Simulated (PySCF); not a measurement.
# C2H9BGeS: core binding energies at several levels of theory, part 2 of 3

PySCF 2.14.0. Atoms count from 0. The steps go on from the part before.

**6. Core holes by ΔSCF: PBE, X2C**

What the job is given:

```
{"job": {"kind": "xps", "xc": "PBE"}, "charge": 0, "multiplicity": 1}
C      2.023984     0.739532    -0.890062
S      2.257932    -0.281983     0.594204
B      0.750512    -1.139865     0.876801
Ge    -0.968893    -0.961616    -0.251391
C     -1.932574     0.685715     0.220406
H      1.748617     0.116895    -1.751368
H      1.249201     1.498933    -0.720507
H      2.978144     1.242339    -1.095431
H      0.808021    -1.843031     1.857581
H     -0.654629    -0.905525    -1.767246
H     -1.911556    -2.165054    -0.032289
H     -2.242377     0.656232     1.274786
H     -2.828051     0.796316    -0.407434
H     -1.289746     1.565705     0.073569
```

Level: delta-SCF UKS PBE, pcX-2 on the ionised atom, pcseg-1 elsewhere, spin-free X2C.

Output:

```text
ground state, core basis on atom 0 (C), 163 functions
  cycle   1  E = -2598.95662151  |g| = 4.79e-01
  cycle   2  E = -2598.86414054  |g| = 7.34e-01
  cycle   3  E = -2599.01932248  |g| = 9.07e-02
  cycle   4  E = -2599.02194204  |g| = 2.80e-02
  cycle   5  E = -2599.02216357  |g| = 1.18e-02
  cycle   6  E = -2599.02221224  |g| = 4.51e-03
  cycle   7  E = -2599.02221825  |g| = 8.11e-04
  cycle   8  E = -2599.02221860  |g| = 1.84e-04
  E(ground) = -2599.02638305 Eh
hole in C 1s of atom 0
  cycle   1  E = -2587.77682996  |g| = 1.52e+00
  cycle   2  E = -2585.86933270  |g| = 2.39e+00
  cycle   3  E = -2588.05023247  |g| = 6.50e-01
  cycle   4  E = -2588.11834287  |g| = 5.52e-01
  cycle   5  E = -2588.34291853  |g| = 8.25e-02
  cycle   6  E = -2588.34556624  |g| = 4.66e-02
  cycle   7  E = -2588.34671505  |g| = 1.74e-02
  cycle   8  E = -2588.34688485  |g| = 3.32e-03
  cycle   9  E = -2588.34689165  |g| = 6.88e-04
  cycle  10  E = -2588.34689026  |g| = 2.82e-04
  E(ion) = -2588.35096621 Eh   <S^2> = 0.7633   hole on atom = 1.000   binding energy = 290.493 eV
ground state, core basis on atom 1 (S), 174 functions
  cycle   1  E = -2599.16019574  |g| = 3.54e-01
  cycle   2  E = -2599.16022452  |g| = 4.84e-02
  cycle   3  E = -2599.16002454  |g| = 4.48e-02
  cycle   4  E = -2599.16045482  |g| = 1.23e-02
  cycle   5  E = -2599.16049819  |g| = 3.72e-03
  cycle   6  E = -2599.16050371  |g| = 7.34e-04
  cycle   7  E = -2599.16050147  |g| = 2.30e-04
  E(ground) = -2599.16495997 Eh
hole in S 1s of atom 1
  cycle   1  E = -2507.05245336  |g| = 5.17e+00
  cycle   2  E = -2504.18450805  |g| = 3.15e+00
  cycle   3  E = -2491.92412766  |g| = 3.43e+00
  cycle   4  E = -2508.20762764  |g| = 3.00e-01
  cycle   5  E = -2508.21699552  |g| = 3.16e-01
  cycle   6  E = -2508.27005417  |g| = 8.94e-02
  cycle   7  E = -2508.27400640  |g| = 4.06e-02
  cycle   8  E = -2508.27503853  |g| = 4.78e-03
  cycle   9  E = -2508.27505260  |g| = 2.18e-03
  cycle  10  E = -2508.27505277  |g| = 6.72e-04
  cycle  11  E = -2508.27505462  |g| = 1.60e-04
  E(ion) = -2508.27953760 Eh   <S^2> = 0.7512   hole on atom = 1.000   binding energy = 2473.118 eV
hole in S 2p of atom 1
  cycle   1  E = -2592.50733208  |g| = 1.53e+00
  cycle   2  E = -2589.68532288  |g| = 2.26e+00
  cycle   3  E = -2592.40760473  |g| = 8.45e-01
  cycle   4  E = -2592.92700177  |g| = 1.96e-01
  cycle   5  E = -2592.91964170  |g| = 2.07e-01
  cycle   6  E = -2592.94769977  |g| = 3.88e-02
  cycle   7  E = -2592.94848184  |g| = 1.76e-02
  cycle   8  E = -2592.94867116  |g| = 4.17e-03
  cycle   9  E = -2592.94868177  |g| = 1.12e-03
  cycle  10  E = -2592.94868039  |g| = 2.26e-04
  E(ion) = -2592.95315403 Eh   <S^2> = 0.7519   hole on atom = 1.001   binding energy = 169.032 eV
  2p3/2 = 168.519 eV   2p1/2 = 169.751 eV
ground state, core basis on atom 2 (B), 163 functions
  cycle   1  E = -2599.01599328  |g| = 5.50e-02
  cycle   2  E = -2599.01591110  |g| = 1.90e-02
  cycle   3  E = -2599.01565733  |g| = 3.33e-02
  cycle   4  E = -2599.01602619  |g| = 3.34e-03
  cycle   5  E = -2599.01602302  |g| = 8.19e-04
  cycle   6  E = -2599.01602902  |g| = 8.28e-05
  E(ground) = -2599.02005895 Eh
hole in B 1s of atom 2
  cycle   1  E = -2591.40982969  |g| = 1.18e+00
  cycle   2  E = -2588.96053486  |g| = 2.26e+00
  cycle   3  E = -2591.72601105  |g| = 4.53e-01
  cycle   4  E = -2591.70792758  |g| = 4.68e-01
  cycle   5  E = -2591.83773103  |g| = 1.96e-01
  cycle   6  E = -2591.85942846  |g| = 8.96e-02
  cycle   7  E = -2591.86475850  |g| = 2.00e-02
  cycle   8  E = -2591.86503435  |g| = 6.63e-03
  cycle   9  E = -2591.86506527  |g| = 3.94e-03
  cycle  10  E = -2591.86508461  |g| = 1.56e-03
  cycle  11  E = -2591.86509108  |g| = 6.31e-04
  cycle  12  E = -2591.86509029  |g| = 2.15e-04
  E(ion) = -2591.86913487 Eh   <S^2> = 0.8242   hole on atom = 1.000   binding energy = 194.587 eV
ground state, core basis on atom 4 (C), 163 functions
  cycle   1  E = -2599.02204009  |g| = 7.17e-02
  cycle   2  E = -2599.02192552  |g| = 2.50e-02
  cycle   3  E = -2599.02168755  |g| = 3.75e-02
  cycle   4  E = -2599.02209530  |g| = 3.80e-03
  cycle   5  E = -2599.02209941  |g| = 9.70e-04
  cycle   6  E = -2599.02210015  |g| = 1.69e-04
  E(ground) = -2599.02667666 Eh
hole in C 1s of atom 4
  cycle   1  E = -2587.81688449  |g| = 1.52e+00
  cycle   2  E = -2586.70857040  |g| = 2.07e+00
  cycle   3  E = -2588.31688706  |g| = 3.66e-01
  cycle   4  E = -2588.31788613  |g| = 3.13e-01
  cycle   5  E = -2588.38063805  |g| = 1.16e-01
  cycle   6  E = -2588.38981994  |g| = 2.86e-02
  cycle   7  E = -2588.39035789  |g| = 7.81e-03
  cycle   8  E = -2588.39038982  |g| = 3.61e-03
  cycle   9  E = -2588.39039751  |g| = 6.42e-04
  cycle  10  E = -2588.39039709  |g| = 2.31e-04
  E(ion) = -2588.39498787 Eh   <S^2> = 0.7613   hole on atom = 1.000   binding energy = 289.303 eV
```

It took 26 s on 1 thread of Arm Neoverse V1, shared host; peak memory 0.61 GiB.

The holes in one table. −ε is the ground-state orbital energy:

| hole | stands for | environment | ΔSCF (eV; 2p as the shell's mean) | −ε (eV) | ⟨S²⟩ |
| --- | --- | --- | --- | --- | --- |
| C1s on C0 | C0 | methyl carbon bonded to S | 290.49 | 270.1 | 0.763 |
| S1s on S1 | S1 | sulfur bonded to C, B | 2473.12 | 2403.4 | 0.751 |
| S2p on S1 | S1 | sulfur bonded to C, B | 168.93 | 155.2 | 0.752 |
| B1s on B2 | B2 | boron bonded to Ge, S, H | 194.59 | 177.6 | 0.824 |
| C1s on C4 | C4 | methyl carbon bonded to Ge | 289.30 | 269.0 | 0.761 |

With the spin-orbit splitting: S1 2p3/2 168.52, 2p1/2 169.75 eV. The table gives each 2p level as the mean over the whole 2p shell (two parts 2p3/2, one part 2p1/2), which differs a little from the single hole in the log.

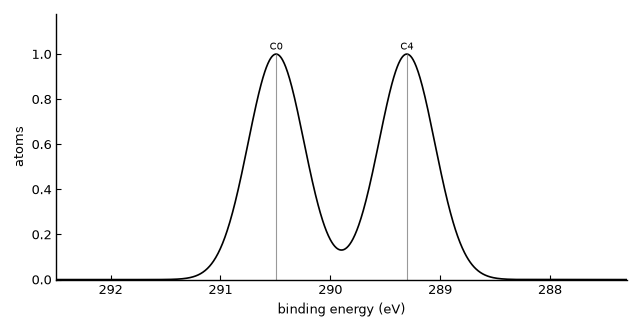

The C1s photoelectron lines, weighted by the number of atoms. Lines are broadened to a width of 0.60 eV (Gaussian).

**7. X-ray photoelectron lines: HF, X2C**

Same as in step 6 but for these lines:

```diff
@@ -1,2 +1,2 @@
-{"job": {"kind": "xps", "xc": "PBE"}, "charge": 0, "multiplicity": 1}
+{"job": {"kind": "xps", "xc": "HF"}, "charge": 0, "multiplicity": 1}
 C      2.023984     0.739532    -0.890062
```

With the program's defaults for keys left out, this is: delta-SCF UKS HF, pcX-2 on the ionised atom, pcseg-1 elsewhere, spin-free X2C.

Output:

```text
ground state, core basis on atom 0 (C), 163 functions
  cycle   1  E = -2596.42631355  |g| = 3.77e-01
  cycle   2  E = -2596.48338349  |g| = 1.47e-01
  cycle   3  E = -2596.49037176  |g| = 4.84e-02
  cycle   4  E = -2596.49145291  |g| = 5.98e-03
  cycle   5  E = -2596.49148101  |g| = 1.97e-03
  cycle   6  E = -2596.49148437  |g| = 8.27e-04
  cycle   7  E = -2596.49148490  |g| = 2.41e-04
  E(ground) = -2596.49148490 Eh
hole in C 1s of atom 0
  cycle   1  E = -2585.21937710  |g| = 1.49e+00
  cycle   2  E = -2585.54614139  |g| = 8.30e-01
  cycle   3  E = -2585.77970793  |g| = 1.16e-01
  cycle   4  E = -2585.78614843  |g| = 2.45e-02
  cycle   5  E = -2585.78693936  |g| = 1.55e-02
  cycle   6  E = -2585.78749810  |g| = 8.36e-03
  cycle   7  E = -2585.78771140  |g| = 3.43e-03
  cycle   8  E = -2585.78774828  |g| = 1.40e-03
  cycle   9  E = -2585.78775395  |g| = 7.22e-04
  cycle  10  E = -2585.78775565  |g| = 3.82e-04
  E(ion) = -2585.78775565 Eh   <S^2> = 0.8005   hole on atom = 1.000   binding energy = 291.263 eV
ground state, core basis on atom 1 (S), 174 functions
  cycle   1  E = -2596.62873757  |g| = 9.91e-02
  cycle   2  E = -2596.62895221  |g| = 9.55e-03
  cycle   3  E = -2596.62896545  |g| = 2.96e-03
  cycle   4  E = -2596.62896777  |g| = 9.04e-04
  cycle   5  E = -2596.62896821  |g| = 2.90e-04
  E(ground) = -2596.62896821 Eh
hole in S 1s of atom 1
  cycle   1  E = -2504.38123423  |g| = 5.05e+00
  cycle   2  E = -2505.41386837  |g| = 1.15e+00
  cycle   3  E = -2505.56243905  |g| = 1.36e-01
  cycle   4  E = -2505.56835837  |g| = 2.72e-02
  cycle   5  E = -2505.56870882  |g| = 5.53e-03
  cycle   6  E = -2505.56875013  |g| = 2.59e-03
  cycle   7  E = -2505.56876012  |g| = 1.24e-03
  cycle   8  E = -2505.56876377  |g| = 6.00e-04
  cycle   9  E = -2505.56876475  |g| = 2.79e-04
  E(ion) = -2505.56876475 Eh   <S^2> = 0.7540   hole on atom = 1.000   binding energy = 2477.874 eV
hole in S 2p of atom 1
  cycle   1  E = -2589.98645647  |g| = 1.49e+00
  cycle   2  E = -2590.34925507  |g| = 5.56e-01
  cycle   3  E = -2590.41569780  |g| = 3.56e-02
  cycle   4  E = -2590.41676007  |g| = 1.52e-02
  cycle   5  E = -2590.41698782  |g| = 6.91e-03
  cycle   6  E = -2590.41708007  |g| = 3.71e-03
  cycle   7  E = -2590.41711306  |g| = 1.83e-03
  cycle   8  E = -2590.41712310  |g| = 6.92e-04
  cycle   9  E = -2590.41712430  |g| = 2.83e-04
  E(ion) = -2590.41712430 Eh   <S^2> = 0.7634   hole on atom = 1.001   binding energy = 169.033 eV
  2p3/2 = 168.623 eV   2p1/2 = 169.807 eV
ground state, core basis on atom 2 (B), 163 functions
  cycle   1  E = -2596.48596821  |g| = 2.50e-02
  cycle   2  E = -2596.48608106  |g| = 4.73e-03
  cycle   3  E = -2596.48608967  |g| = 2.01e-03
  cycle   4  E = -2596.48609123  |g| = 4.93e-04
  E(ground) = -2596.48609123 Eh
hole in B 1s of atom 2
  cycle   1  E = -2588.85584109  |g| = 1.15e+00
  cycle   2  E = -2589.00387237  |g| = 7.63e-01
  cycle   3  E = -2589.27310806  |g| = 1.85e-01
  cycle   4  E = -2589.29285400  |g| = 3.20e-02
  cycle   5  E = -2589.29428759  |g| = 1.86e-02
  cycle   6  E = -2589.29554350  |g| = 1.63e-02
  cycle   7  E = -2589.29681031  |g| = 1.67e-02
  cycle   8  E = -2589.29650309  |g| = 1.64e-02
  cycle   9  E = -2589.29477513  |g| = 1.96e-02
  cycle  10  E = -2589.29516335  |g| = 1.82e-02
[... 30 cycles left out ...]
  cycle  41  E = -2589.28955448  |g| = 5.12e-03
  cycle  42  E = -2589.28924915  |g| = 4.69e-03
  cycle  43  E = -2589.28879015  |g| = 5.30e-03
  cycle  44  E = -2589.28936137  |g| = 5.10e-03
  cycle  45  E = -2589.28947088  |g| = 5.08e-03
  cycle  46  E = -2589.28973763  |g| = 5.45e-03
  cycle  47  E = -2589.28795950  |g| = 8.79e-03
  cycle  48  E = -2589.29067662  |g| = 1.03e-02
  cycle  49  E = -2589.29087480  |g| = 1.41e-02
  cycle  50  E = -2589.29112400  |g| = 1.52e-02
hole again with damping 0.5
  cycle   1  E = -2588.85584109  |g| = 1.15e+00
  cycle   2  E = -2589.00387237  |g| = 7.63e-01
  cycle   3  E = -2589.28947847  |g| = 7.51e-02
  cycle   4  E = -2589.29203292  |g| = 4.17e-02
  cycle   5  E = -2589.29306498  |g| = 2.89e-02
  cycle   6  E = -2589.29436410  |g| = 1.90e-02
  cycle   7  E = -2589.29546971  |g| = 1.70e-02
  cycle   8  E = -2589.29677553  |g| = 1.69e-02
  cycle   9  E = -2589.29684256  |g| = 1.70e-02
  cycle  10  E = -2589.29559295  |g| = 1.71e-02
[... 60 cycles left out ...]
  cycle  71  E = -2589.28823835  |g| = 9.15e-03
  cycle  72  E = -2589.28822934  |g| = 9.20e-03
  cycle  73  E = -2589.28901886  |g| = 7.81e-03
  cycle  74  E = -2589.28908037  |g| = 7.20e-03
  cycle  75  E = -2589.28899520  |g| = 6.86e-03
  cycle  76  E = -2589.28921112  |g| = 7.58e-03
  cycle  77  E = -2589.28889485  |g| = 7.02e-03
  cycle  78  E = -2589.28859346  |g| = 8.20e-03
  cycle  79  E = -2589.29110930  |g| = 1.43e-02
  cycle  80  E = -2589.28932907  |g| = 1.01e-02
hole again, all orbitals by overlap
  cycle   1  E = -2588.85584109  |g| = 1.15e+00
  cycle   2  E = -2589.00387237  |g| = 7.63e-01
  cycle   3  E = -2589.28947847  |g| = 7.51e-02
  cycle   4  E = -2589.29203292  |g| = 4.17e-02
  cycle   5  E = -2589.29306498  |g| = 2.89e-02
  cycle   6  E = -2589.29436410  |g| = 1.90e-02
  cycle   7  E = -2589.29546971  |g| = 1.70e-02
  cycle   8  E = -2589.29677553  |g| = 1.69e-02
  cycle   9  E = -2589.29684256  |g| = 1.70e-02
  cycle  10  E = -2589.29559295  |g| = 1.71e-02
[... 60 cycles left out ...]
  cycle  71  E = -2589.28823835  |g| = 9.15e-03
  cycle  72  E = -2589.28822934  |g| = 9.20e-03
  cycle  73  E = -2589.28901886  |g| = 7.81e-03
  cycle  74  E = -2589.28908037  |g| = 7.20e-03
  cycle  75  E = -2589.28899520  |g| = 6.86e-03
  cycle  76  E = -2589.28921112  |g| = 7.58e-03
  cycle  77  E = -2589.28889485  |g| = 7.02e-03
  cycle  78  E = -2589.28859346  |g| = 8.20e-03
  cycle  79  E = -2589.29110930  |g| = 1.43e-02
  cycle  80  E = -2589.28932907  |g| = 1.01e-02
  E(ion) = -2589.28932907 Eh   <S^2> = 0.9198   hole on atom = 1.000   binding energy = 195.834 eV
ground state, core basis on atom 4 (C), 163 functions
  cycle   1  E = -2596.49209703  |g| = 2.79e-02
  cycle   2  E = -2596.49221223  |g| = 4.53e-03
  cycle   3  E = -2596.49221960  |g| = 1.87e-03
  cycle   4  E = -2596.49222083  |g| = 4.37e-04
  E(ground) = -2596.49222083 Eh
hole in C 1s of atom 4
  cycle   1  E = -2585.26498062  |g| = 1.49e+00
  cycle   2  E = -2585.61890218  |g| = 7.95e-01
  cycle   3  E = -2585.82981352  |g| = 1.00e-01
  cycle   4  E = -2585.83433003  |g| = 2.09e-02
  cycle   5  E = -2585.83499817  |g| = 1.27e-02
  cycle   6  E = -2585.83535663  |g| = 5.93e-03
  cycle   7  E = -2585.83543508  |g| = 2.14e-03
  cycle   8  E = -2585.83544535  |g| = 5.88e-04
  cycle   9  E = -2585.83544594  |g| = 2.05e-04
  E(ion) = -2585.83544594 Eh   <S^2> = 0.7880   hole on atom = 1.000   binding energy = 289.986 eV
```

Run time: 2 min. Hardware: 1 thread of Arm Neoverse V1, shared host; peak memory 0.66 GiB.

Diagnosis: The run did not converge. Numbers from the part that failed are no properties of the molecule.

**8. Core holes by ΔSCF: SCAN, X2C**

Same as in step 7 but for these lines:

```diff
@@ -1,2 +1,2 @@
-{"job": {"kind": "xps", "xc": "HF"}, "charge": 0, "multiplicity": 1}
+{"job": {"kind": "xps", "basis": "pcX-1"}, "charge": 0, "multiplicity": 1}
 C      2.023984     0.739532    -0.890062
```

Level: delta-SCF UKS SCAN, pcX-1 on the ionised atom, pcseg-1 elsewhere, spin-free X2C.

Output:

```text
ground state, core basis on atom 0 (C), 142 functions
  cycle   1  E = -2599.51843962  |g| = 4.28e-01
  cycle   2  E = -2599.47856811  |g| = 5.58e-01
  cycle   3  E = -2599.56873537  |g| = 6.42e-02
  cycle   4  E = -2599.57013471  |g| = 2.22e-02
  cycle   5  E = -2599.57029240  |g| = 6.07e-03
  cycle   6  E = -2599.57030694  |g| = 1.84e-03
  cycle   7  E = -2599.57030776  |g| = 7.36e-04
  cycle   8  E = -2599.57030879  |g| = 2.29e-04
  E(ground) = -2599.72079536 Eh
hole in C 1s of atom 0
  cycle   1  E = -2588.28808095  |g| = 1.50e+00
  cycle   2  E = -2587.06870536  |g| = 2.03e+00
  cycle   3  E = -2588.66285504  |g| = 5.58e-01
  cycle   4  E = -2588.75573702  |g| = 3.79e-01
  cycle   5  E = -2588.85863913  |g| = 7.37e-02
  cycle   6  E = -2588.86135990  |g| = 2.38e-02
  cycle   7  E = -2588.86167963  |g| = 9.19e-03
  cycle   8  E = -2588.86173103  |g| = 3.11e-03
  cycle   9  E = -2588.86174158  |g| = 1.30e-03
  cycle  10  E = -2588.86174257  |g| = 5.71e-04
  cycle  11  E = -2588.86174434  |g| = 2.04e-04
  E(ion) = -2589.01343338 Eh   <S^2> = 0.7740   hole on atom = 1.000   binding energy = 291.362 eV
ground state, core basis on atom 1 (S), 154 functions
  cycle   1  E = -2599.71592503  |g| = 2.64e-01
  cycle   2  E = -2599.71516542  |g| = 7.13e-02
  cycle   3  E = -2599.71380503  |g| = 1.00e-01
  cycle   4  E = -2599.71663710  |g| = 9.31e-03
  cycle   5  E = -2599.71664548  |g| = 6.42e-03
  cycle   6  E = -2599.71666205  |g| = 4.10e-04
  E(ground) = -2599.85202070 Eh
hole in S 1s of atom 1
  cycle   1  E = -2507.46521356  |g| = 5.08e+00
  cycle   2  E = -2506.73239822  |g| = 2.46e+00
  cycle   3  E = -2502.44329075  |g| = 2.51e+00
  cycle   4  E = -2508.66274912  |g| = 2.03e-01
  cycle   5  E = -2508.65892589  |g| = 2.15e-01
  cycle   6  E = -2508.68710667  |g| = 4.73e-02
  cycle   7  E = -2508.68828194  |g| = 1.90e-02
  cycle   8  E = -2508.68848755  |g| = 4.88e-03
  cycle   9  E = -2508.68850262  |g| = 1.82e-03
  cycle  10  E = -2508.68850822  |g| = 5.87e-04
  cycle  11  E = -2508.68850831  |g| = 3.88e-04
  E(ion) = -2508.81641620 Eh   <S^2> = 0.7515   hole on atom = 1.000   binding energy = 2477.205 eV
hole in S 2p of atom 1
  cycle   1  E = -2593.01529944  |g| = 1.51e+00
  cycle   2  E = -2592.67463473  |g| = 1.40e+00
  cycle   3  E = -2593.35893370  |g| = 3.92e-01
  cycle   4  E = -2593.45272228  |g| = 1.35e-01
  cycle   5  E = -2593.46015289  |g| = 7.39e-02
  cycle   6  E = -2593.46335437  |g| = 1.57e-02
  cycle   7  E = -2593.46348022  |g| = 7.53e-03
  cycle   8  E = -2593.46351929  |g| = 2.53e-03
  cycle   9  E = -2593.46352383  |g| = 1.21e-03
  cycle  10  E = -2593.46352848  |g| = 4.75e-04
  E(ion) = -2593.60577107 Eh   <S^2> = 0.7548   hole on atom = 1.001   binding energy = 169.969 eV
  2p3/2 = 169.414 eV   2p1/2 = 170.644 eV
ground state, core basis on atom 2 (B), 142 functions
  cycle   1  E = -2599.56816661  |g| = 3.62e-02
  cycle   2  E = -2599.56773106  |g| = 4.73e-02
  cycle   3  E = -2599.56843305  |g| = 1.05e-02
  cycle   4  E = -2599.56846025  |g| = 5.57e-03
  cycle   5  E = -2599.56847502  |g| = 1.08e-03
  cycle   6  E = -2599.56847375  |g| = 1.99e-04
  E(ground) = -2599.72063575 Eh
hole in B 1s of atom 2
  cycle   1  E = -2591.94389955  |g| = 1.17e+00
  cycle   2  E = -2590.07767512  |g| = 2.02e+00
  cycle   3  E = -2592.25184609  |g| = 4.41e-01
  cycle   4  E = -2592.33515228  |g| = 2.80e-01
  cycle   5  E = -2592.38392174  |g| = 6.79e-02
  cycle   6  E = -2592.38649424  |g| = 2.75e-02
  cycle   7  E = -2592.38672718  |g| = 2.88e-02
  cycle   8  E = -2592.38737974  |g| = 8.32e-03
  cycle   9  E = -2592.38751082  |g| = 7.17e-03
  cycle  10  E = -2592.38759134  |g| = 3.81e-03
  cycle  11  E = -2592.38762046  |g| = 1.40e-03
  cycle  12  E = -2592.38762439  |g| = 5.47e-04
  cycle  13  E = -2592.38762334  |g| = 2.55e-04
  E(ion) = -2592.54110962 Eh   <S^2> = 0.8924   hole on atom = 1.000   binding energy = 195.365 eV
ground state, core basis on atom 4 (C), 142 functions
  cycle   1  E = -2599.56982838  |g| = 3.24e-02
  cycle   2  E = -2599.56948853  |g| = 4.55e-02
  cycle   3  E = -2599.57003794  |g| = 4.77e-03
  cycle   4  E = -2599.57004128  |g| = 3.93e-03
  cycle   5  E = -2599.57005150  |g| = 7.16e-04
  cycle   6  E = -2599.57005288  |g| = 9.94e-05
  E(ground) = -2599.72102982 Eh
hole in C 1s of atom 4
  cycle   1  E = -2588.33196743  |g| = 1.50e+00
  cycle   2  E = -2587.66586225  |g| = 1.77e+00
  cycle   3  E = -2588.85492187  |g| = 3.38e-01
  cycle   4  E = -2588.88304599  |g| = 1.89e-01
  cycle   5  E = -2588.90313675  |g| = 8.45e-02
  cycle   6  E = -2588.90794202  |g| = 2.05e-02
  cycle   7  E = -2588.90823056  |g| = 5.31e-03
  cycle   8  E = -2588.90824957  |g| = 2.78e-03
  cycle   9  E = -2588.90825328  |g| = 9.45e-04
  cycle  10  E = -2588.90825312  |g| = 3.50e-04
  E(ion) = -2589.05812251 Eh   <S^2> = 0.7681   hole on atom = 1.000   binding energy = 290.152 eV
```

Run time: 35 s. Hardware: 1 thread of Arm Neoverse V1, shared host; peak memory 0.45 GiB.

The holes in one table. −ε is the ground-state orbital energy:

| hole | stands for | environment | ΔSCF (eV; 2p as the shell's mean) | −ε (eV) | ⟨S²⟩ |
| --- | --- | --- | --- | --- | --- |
| C1s on C0 | C0 | methyl carbon bonded to S | 291.36 | 274.6 | 0.774 |
| S1s on S1 | S1 | sulfur bonded to C, B | 2477.20 | 2415.3 | 0.751 |
| S2p on S1 | S1 | sulfur bonded to C, B | 169.82 | 158.5 | 0.755 |
| B1s on B2 | B2 | boron bonded to Ge, S, H | 195.36 (doubtful) | 180.5 | 0.892 |
| C1s on C4 | C4 | methyl carbon bonded to Ge | 290.15 | 273.4 | 0.768 |

Doubtful: the ion did not converge, its hole moved, or its ⟨S²⟩ is well above 0.75.

With the spin-orbit splitting: S1 2p3/2 169.41, 2p1/2 170.64 eV. The table gives each 2p level as the mean over the whole 2p shell (two parts 2p3/2, one part 2p1/2), which differs a little from the single hole in the log.

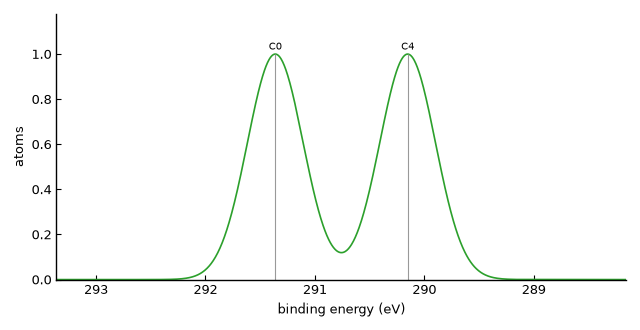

The C1s photoelectron lines, weighted by the number of atoms. Lines are broadened to a width of 0.60 eV (Gaussian).

(Part 2 of 3 ends here.)
